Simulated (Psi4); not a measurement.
# GeBNH$_{6}$ (charge +1): single-point calculation

System: GeBNH$_{6}$, charge +1, multiplicity 2.
Method: PBE0/def2-TZVPD, UKS (Psi4 1.11).

The geometry was optimised with PBE0/def2-TZVPD.

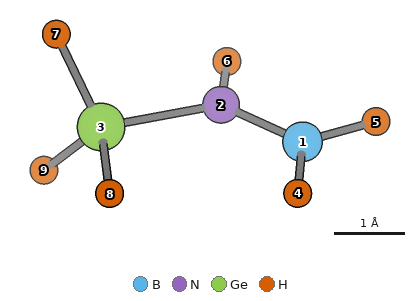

The structure as given in the input (ball-and-stick view, seen at a tilt; atoms are numbered from 1 in the order of the input). Sticks mark near contacts.

### Input (input.inp)
```
memory 1.6 GB

molecule geom {
  1 2
  B     -0.875461     0.630908    -1.164638
  N     -0.024410     0.686059    -0.063978
  Ge     0.665650    -0.761475     0.867119
  H     -1.220719    -0.438384    -1.584368
  H     -1.249009     1.649859    -1.675006
  H      0.252950     1.597395     0.271684
  H      2.202207    -0.713595     0.805304
  H      0.116166    -2.017053     0.186547
  H      0.217484    -0.674936     2.336412
  symmetry c1
}

set reference uks

E, wfn = energy('pbe0/def2-TZVPD', return_wfn=True)
```

Run as:
```bash
psi4 -i input.inp -o input.out -n 1
```

### Log
```
Psi4 1.11 release

   => Loading Basis Set <=

    Name: DEF2-TZVPD
    Role: ORBITAL
    Keyword: BASIS

         ---------------------------------------------------------
                                   SCF
                              UKS Reference
                        1 Threads,   1525 MiB Core
         ---------------------------------------------------------

  ==> Geometry <==

    Molecular point group: c1
    Full point group: C1

    Geometry (in Angstrom), charge = 1, multiplicity = 2:

       Center              X                  Y                   Z               Mass
    ------------   -----------------  -----------------  -----------------  -----------------
         B           -1.252170698532     1.015148078445    -1.647812952995    11.009305360000
         N           -0.401119698532     1.070299078445    -0.547152952995    14.003074004430
         GE           0.288940301468    -0.377234921555     0.383944047005    73.921177761000
         H           -1.597428698532    -0.054143921555    -2.067542952995     1.007825032230
         H           -1.625718698532     2.034099078445    -2.158180952995     1.007825032230
         H           -0.123759698532     1.981635078445    -0.211490952995     1.007825032230
         H            1.825497301468    -0.329354921555     0.322129047005     1.007825032230
         H           -0.260543698532    -1.632812921555    -0.296627952995     1.007825032230
         H           -0.159225698532    -0.290695921555     1.853237047005     1.007825032230

  Running in c1 symmetry.

  Rotational constants: A =      1.07818  B =      0.13116  C =      0.12231 [cm^-1]
  Rotational constants: A =  32323.17037  B =   3932.17845  C =   3666.81597 [MHz]
  Nuclear repulsion =  177.446472923242339

  Charge       = 1
  Multiplicity = 2
  Electrons    = 49
  Nalpha       = 25
  Nbeta        = 24

  ==> Algorithm <==

  SCF Algorithm Type is DF.
  DIIS enabled.
  MOM disabled.
  Fractional occupation disabled.
  Guess Type is SAD.
  Energy threshold   = 1.00e-06
  Density threshold  = 1.00e-06
  Integral threshold = 1.00e-12

  ==> Primary Basis <==

  Basis Set: DEF2-TZVPD
    Blend: DEF2-TZVPD
    Number of shells: 74
    Number of basis functions: 182
    Number of Cartesian functions: 202
    Spherical Harmonics?: true
    Max angular momentum: 3

  ==> DFT Potential <==

   => LibXC <=

    Version 7.1.2

   => Composite Functional: PBE0 <=

    PBE0 Hyb-GGA Exchange-Correlation Functional

    Deriv               =              1
    GGA                 =           TRUE
    Meta                =          FALSE

    Exchange Hybrid     =           TRUE
    MP2 Hybrid          =          FALSE

   => Exchange Functionals <=

    0.7500   Perdew, Burke & Ernzerhof

   => Exact (HF) Exchange <=

    0.2500               HF

   => Correlation Functionals <=

    1.0000   Perdew, Burke & Ernzerhof

   => LibXC Density Thresholds  <==

    XC_HYB_GGA_XC_PBEH:  1.00E-15

   => Molecular Quadrature <=

    Radial Scheme          =       TREUTLER
    Pruning Scheme         =           NONE
    Nuclear Scheme         =       TREUTLER

    Blocking Scheme        =         OCTREE
    BS radius alpha        =              1
    Pruning alpha          =              1
    Radial Points          =             75
    Spherical Points       =            302
    Total Points           =         196007
    Total Blocks           =           1481
    Max Points             =            256
    Max Functions          =            180
    Weights Tolerance      =       1.00E-15

   => Loading Basis Set <=

    Name: (DEF2-TZVPD AUX)
    Role: JKFIT
    Keyword: DF_BASIS_SCF

  ==> Integral Setup <==

  DFHelper Memory: AOs need 0.139 GiB; user supplied 0.248 GiB.
  SCF_SUBTYPE=INCORE selected. In-core MEM_DF algorithm will be used.
  Using in-core AOs.

  ==> MemDFJK: Density-Fitted J/K Matrices <==

    J tasked:                   Yes
    K tasked:                   Yes
    wK tasked:                   No
    Memory [MiB]:               254
    Algorithm:                 Core
    Schwarz Cutoff:           1E-12
    Mask sparsity (%):       0.9721
    Fitting Condition:        1E-10

   => Auxiliary Basis Set <=

  Basis Set: (DEF2-TZVPD AUX)
    Blend: DEF2-UNIVERSAL-JKFIT
    Number of shells: 146
    Number of basis functions: 526
    Number of Cartesian functions: 673
    Spherical Harmonics?: true
    Max angular momentum: 5

  Cached 100.0% of DFT collocation blocks in 0.869 [GiB].

  Minimum eigenvalue in the overlap matrix is 3.6770475879E-05.
  Reciprocal condition number of the overlap matrix is 3.4887249303E-06.
    Using symmetric orthogonalization.

  ==> Pre-Iterations <==

  SCF Guess: Superposition of Atomic Densities via on-the-fly atomic UHF (no occupation information).

   -------------------------
    Irrep   Nso     Nmo
   -------------------------
     A        182     182
   -------------------------
    Total     182     182
   -------------------------

  ==> Iterations <==

                           Total Energy        Delta E     RMS |[F,P]|

   @DF-UKS iter SAD: -2156.30675203824876   -2.15631e+03   0.00000e+00
   @DF-UKS iter   1: -2157.97736582898960   -1.67061e+00   1.67899e-02 DIIS/ADIIS
   @DF-UKS iter   2: -2154.47099240579928    3.50637e+00   3.37355e-02 DIIS/ADIIS
   @DF-UKS iter   3: -2159.47888662509331   -5.00789e+00   2.14680e-03 DIIS/ADIIS
   @DF-UKS iter   4: -2159.43907900705744    3.98076e-02   2.12720e-03 DIIS/ADIIS
   @DF-UKS iter   5: -2159.51908573336232   -8.00067e-02   2.43406e-04 DIIS/ADIIS
   @DF-UKS iter   6: -2159.51999114902583   -9.05416e-04   9.63926e-05 DIIS
   @DF-UKS iter   7: -2159.52021124658904   -2.20098e-04   3.85963e-05 DIIS
   @DF-UKS iter   8: -2159.52025970817840   -4.84616e-05   1.63212e-05 DIIS
   @DF-UKS iter   9: -2159.52026782050370   -8.11233e-06   3.84634e-06 DIIS
   @DF-UKS iter  10: -2159.52026868605162   -8.65548e-07   1.52051e-06 DIIS
   @DF-UKS iter  11: -2159.52026879069354   -1.04642e-07   4.15259e-07 DIIS
  Energy and wave function converged.

  ==> Post-Iterations <==

   Electrons on quadrature grid:
      Nalpha   =   25.0000013067 ; deviation = 1.307e-06
      Nbeta    =   24.0000029553 ; deviation = 2.955e-06
      Ntotal   =   49.0000042620 ; deviation = 4.262e-06

   @Spin Contamination Metric:   9.020871815E-03
   @S^2 Expected:                7.500000000E-01
   @S^2 Observed:                7.590208718E-01
   @S   Expected:                5.000000000E-01
   @S   Observed:                5.000000000E-01

    Orbital Energies [Eh]
    ---------------------

    Alpha Occupied:

       1A   -399.337307     2A    -50.155513     3A    -44.636646
       4A    -44.636107     5A    -44.635190     6A    -14.703620
       7A     -7.010852     8A     -6.523991     9A     -4.680957
      10A     -4.678648    11A     -4.676127    12A     -1.480221
      13A     -1.476953    14A     -1.474415    15A     -1.472006
      16A     -1.471731    17A     -1.187453    18A     -0.829533
      19A     -0.814648    20A     -0.691243    21A     -0.666338
      22A     -0.625779    23A     -0.580400    24A     -0.571740
      25A     -0.537780

    Alpha Virtual:

      26A     -0.225462    27A     -0.197365    28A     -0.161276
      29A     -0.144945    30A     -0.144099    31A     -0.131232
      32A     -0.089710    33A     -0.080063    34A     -0.077492
      35A     -0.056502    36A     -0.053093    37A     -0.052299
      38A     -0.036019    39A     -0.023370    40A     -0.018931
      41A     -0.003472    42A      0.009550    43A      0.013165
      44A      0.033251    45A      0.042713    46A      0.043520
      47A      0.050335    48A      0.057934    49A      0.068537
      50A      0.082016    51A      0.087273    52A      0.097189
      53A      0.101046    54A      0.104650    55A      0.110301
      56A      0.114885    57A      0.122952    58A      0.139599
      59A      0.146897    60A      0.160331    61A      0.185010
      62A      0.191468    63A      0.199107    64A      0.213670
      65A      0.219816    66A      0.233595    67A      0.255076
      68A      0.257950    69A      0.268009    70A      0.276818
      71A      0.296464    72A      0.298750    73A      0.309667
      74A      0.316939    75A      0.317993    76A      0.325491
      77A      0.344125    78A      0.355771    79A      0.373795
      80A      0.380184    81A      0.390397    82A      0.420585
      83A      0.435751    84A      0.442831    85A      0.449263
      86A      0.465100    87A      0.478596    88A      0.518804
      89A      0.526445    90A      0.569685    91A      0.587830
      92A      0.597810    93A      0.623216    94A      0.702897
      95A      0.719634    96A      0.750137    97A      0.769145
      98A      0.786239    99A      0.822380   100A      0.855490
     101A      0.889206   102A      0.901646   103A      0.933028
     104A      0.953577   105A      0.973741   106A      1.003762
     107A      1.010975   108A      1.021567   109A      1.030557
     110A      1.062774   111A      1.077139   112A      1.106932
     113A      1.115331   114A      1.237904   115A      1.290693
     116A      1.317079   117A      1.359721   118A      1.372993
     119A      1.397433   120A      1.463896   121A      1.484679
     122A      1.634631   123A      1.642558   124A      1.696064
     125A      1.711526   126A      1.721787   127A      1.727902
     128A      1.749867   129A      1.778151   130A      1.803881
     131A      1.815039   132A      1.837552   133A      1.853413
     134A      1.874236   135A      1.930552   136A      1.942682
     137A      1.989139   138A      2.044441   139A      2.165419
     140A      2.182877   141A      2.250561   142A      2.287505
     143A      2.310581   144A      2.317313   145A      2.344245
     146A      2.373802   147A      2.456038   148A      2.524986
     149A      2.588419   150A      2.632188   151A      2.635473
     152A      2.641267   153A      2.669370   154A      2.725765
     155A      2.762245   156A      2.773308   157A      2.805714
     158A      2.884702   159A      2.940477   160A      2.984654
     161A      3.012907   162A      3.114774   163A      3.151850
     164A      3.420537   165A      3.915872   166A      4.061460
     167A      4.065760   168A      4.209058   169A      4.255701
     170A      4.282457   171A      4.409064   172A      4.518257
     173A      4.615677   174A      4.657963   175A      4.672859
     176A      4.847006   177A      4.942918   178A      5.046715
     179A      5.415808   180A      5.932810   181A     14.816036
     182A     32.044111

    Beta Occupied:

       1A   -399.337371     2A    -50.155242     3A    -44.636468
       4A    -44.635653     5A    -44.635113     6A    -14.688462
       7A     -7.010298     8A     -6.523716     9A     -4.680776
      10A     -4.677847    11A     -4.676050    12A     -1.479866
      13A     -1.475267    14A     -1.474352    15A     -1.471659
      16A     -1.471638    17A     -1.143593    18A     -0.820257
      19A     -0.802910    20A     -0.676444    21A     -0.621074
      22A     -0.582180    23A     -0.566360    24A     -0.535618

    Beta Virtual:

      25A     -0.457102    26A     -0.202695    27A     -0.192266
      28A     -0.153801    29A     -0.143472    30A     -0.136241
      31A     -0.128341    32A     -0.088243    33A     -0.076204
      34A     -0.066878    35A     -0.054517    36A     -0.050737
      37A     -0.047905    38A     -0.032809    39A     -0.019863
      40A     -0.016973    41A     -0.002196    42A      0.015613
      43A      0.016078    44A      0.034965    45A      0.045505
      46A      0.046051    47A      0.052769    48A      0.059112
      49A      0.070774    50A      0.086050    51A      0.088295
      52A      0.100481    53A      0.104987    54A      0.106967
      55A      0.113185    56A      0.119438    57A      0.125101
      58A      0.141147    59A      0.148577    60A      0.162687
      61A      0.188049    62A      0.194251    63A      0.201561
      64A      0.217587    65A      0.220135    66A      0.238328
      67A      0.257567    68A      0.262466    69A      0.273453
      70A      0.280357    71A      0.300559    72A      0.304209
      73A      0.316754    74A      0.320210    75A      0.323518
      76A      0.327258    77A      0.346640    78A      0.364532
      79A      0.376460    80A      0.382376    81A      0.393425
      82A      0.421767    83A      0.446317    84A      0.453005
      85A      0.454567    86A      0.476079    87A      0.482833
      88A      0.524795    89A      0.529075    90A      0.573007
      91A      0.595316    92A      0.601964    93A      0.627057
      94A      0.707910    95A      0.725189    96A      0.756171
      97A      0.770160    98A      0.792169    99A      0.829549
     100A      0.859572   101A      0.894090   102A      0.904947
     103A      0.939543   104A      0.956484   105A      0.982053
     106A      1.010449   107A      1.014992   108A      1.022135
     109A      1.040035   110A      1.065061   111A      1.103719
     112A      1.109615   113A      1.116492   114A      1.243069
     115A      1.297922   116A      1.337251   117A      1.372703
     118A      1.377662   119A      1.412858   120A      1.471411
     121A      1.493005   122A      1.647842   123A      1.652553
     124A      1.707945   125A      1.725594   126A      1.729080
     127A      1.734620   128A      1.758349   129A      1.781120
     130A      1.811931   131A      1.820391   132A      1.841298
     133A      1.857342   134A      1.888131   135A      1.938938
     136A      1.964665   137A      2.018498   138A      2.048391
     139A      2.172874   140A      2.187099   141A      2.262202
     142A      2.296814   143A      2.325649   144A      2.333920
     145A      2.372013   146A      2.377883   147A      2.465390
     148A      2.534762   149A      2.600589   150A      2.634523
     151A      2.639477   152A      2.644934   153A      2.676665
     154A      2.727764   155A      2.764224   156A      2.781313
     157A      2.813304   158A      2.887183   159A      2.948796
     160A      2.986089   161A      3.021989   162A      3.119237
     163A      3.174262   164A      3.433539   165A      3.957906
     166A      4.089946   167A      4.099265   168A      4.216083
     169A      4.256580   170A      4.329635   171A      4.455667
     172A      4.574776   173A      4.623840   174A      4.686099
     175A      4.723173   176A      4.865747   177A      4.950479
     178A      5.063391   179A      5.427286   180A      5.934706
     181A     14.817054   182A     32.059060

    Final Occupation by Irrep:
              A
    DOCC [    24 ]
    SOCC [     1 ]
    NA   [    25 ]
    NB   [    24 ]

  @DF-UKS Final Energy: -2159.52026879069354

   => Energetics <=

    Nuclear Repulsion Energy =            177.4464729232423394
    One-Electron Energy =               -3347.0872067894242718
    Two-Electron Energy =                1079.3056028206119663
    DFT Exchange-Correlation Energy =     -69.1851377451235123
    Empirical Dispersion Energy =           0.0000000000000000
    VV10 Nonlocal Energy =                  0.0000000000000000
    Total Energy =                      -2159.5202687906935353

  UHF NO Occupations:
  HONO-2 :   23  A 1.9992488
  HONO-1 :   24  A 1.9972069
  HONO-0 :   25  A 1.0000000
  LUNO+0 :   26  A 0.0027931
  LUNO+1 :   27  A 0.0007512
  LUNO+2 :   28  A 0.0006362
  LUNO+3 :   29  A 0.0001983

Computation Completed

Properties will be evaluated at   0.000000,   0.000000,   0.000000 [a0]

Properties computed using the SCF density matrix

 Multipole Moments:

 ------------------------------------------------------------------------------------
     Multipole            Electronic (a.u.)      Nuclear  (a.u.)        Total (a.u.)
 ------------------------------------------------------------------------------------

 L = 1.  Multiply by 2.5417464519 to convert [e a0] to [Debye]
 Dipole X            :          3.2745486           -3.3330629           -0.0585143
 Dipole Y            :         -3.2536813            4.1669272            0.9132459
 Dipole Z            :          4.3259429           -4.4246098           -0.0986668
 Magnitude           :                                                    0.9204223

 ------------------------------------------------------------------------------------

	total time  =         18 seconds =       0.30 minutes

    Psi4 run time: 0:00:18.08
```

### Results in brief

| quantity | value |
| --- | --- |
| outcome | converged |
| total energy | −2159.520269 hartree |
| basis functions | 182 |
| ⟨S²⟩ | 0.759 |
| hardware | 1 thread of Intel Xeon (Granite Rapids), 32 GiB of memory available, shared host |
| wall time | 19 s |
| peak memory | 1.2 GiB |
